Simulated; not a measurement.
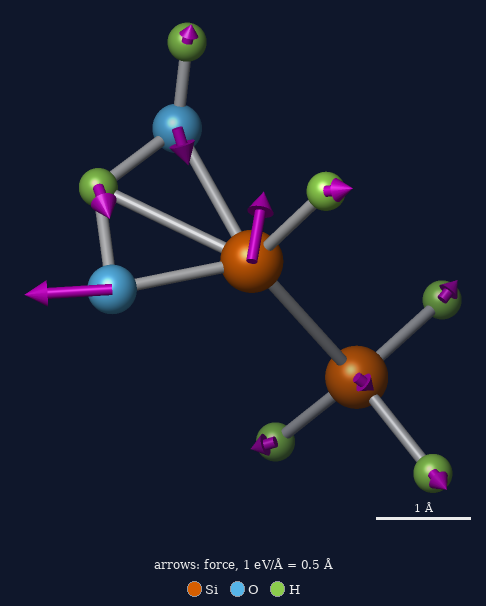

Starting geometry of Si2H6O2 with the computed forces as purple arrows. Style: ball-and-stick. Shown from a free direction.

The reaction that was planned forms O2–H4 and breaks Si1–O2, O3–H4 (atoms numbered from 1 in input order).

The calculation used RKS PBE0-D4/def2-SVP.

Input
```yaml
crystal:
  periodic: [false, false, false]
  atoms:
    - {symbol: Si, position_ang: [-0.678700, -0.024800, -0.486400]}
    - {symbol: O, position_ang: [0.660900, 1.109100, -1.240800]}
    - {symbol: O, position_ang: [-0.431000, -0.832200, -1.804800]}
    - {symbol: H, position_ang: [0.411500, 0.192300, -1.985800]}
    - {symbol: H, position_ang: [-1.832400, 0.882900, -0.451700]}
    - {symbol: Si, position_ang: [0.202100, -0.711300, 1.512700]}
    - {symbol: H, position_ang: [0.475200, 1.995900, -1.553100]}
    - {symbol: H, position_ang: [0.632700, 0.425600, 2.338300]}
    - {symbol: H, position_ang: [-0.808600, -1.446900, 2.285000]}
    - {symbol: H, position_ang: [1.368200, -1.590400, 1.386700]}
basis:
  gaussian: {orbitals: def2-SVP}
hamiltonian: {xc: pbe0, dispersion: d4}
relax: {f_tol: 0.04, max_steps: 150, escape_saddle: false, constraints: [{distance: [1, 3]}, {distance: [0, 1]}, {distance: [2, 3]}]}
```

Command:
```bash
dft run in.yaml --threads 4 --pin off --events-out ev --progress --plain --max-ram 9574MiB
```

**What follows when this structure is relaxed?**

It isn't relaxed: the largest force vector, on O3, is 1.88 eV/Å. The final displacements follow the starting forces only in part (cosine between the two patterns 0.34). The largest move after the best rigid fit is that of H8, 0.13 Å. Largest moves by element: H 0.13 Å, O 0.08 Å, Si 0.06 Å. Among the contacts that change: Si1–Si6 2.290 → 2.343 Å, Si1–O3 1.566 → 1.607 Å, Si1–H5 1.468 → 1.498 Å, Si1–H4 1.867 → 1.840 Å. Among the angles between lasting bonds that change: Si1–O2–H7 122.8° → 117.0°, Si1–Si6–H10 114.3° → 109.0°, H5–Si1–Si6 117.8° → 113.2°. Over 6 geometry steps the energy falls by 3.35 kcal/mol. Largest force component left free by the constraints: 1.5 eV/Å at the start, 0.038 eV/Å at the end. The run took 4.7 s on 4 threads of Intel Xeon Platinum 8488C, on a shared host.
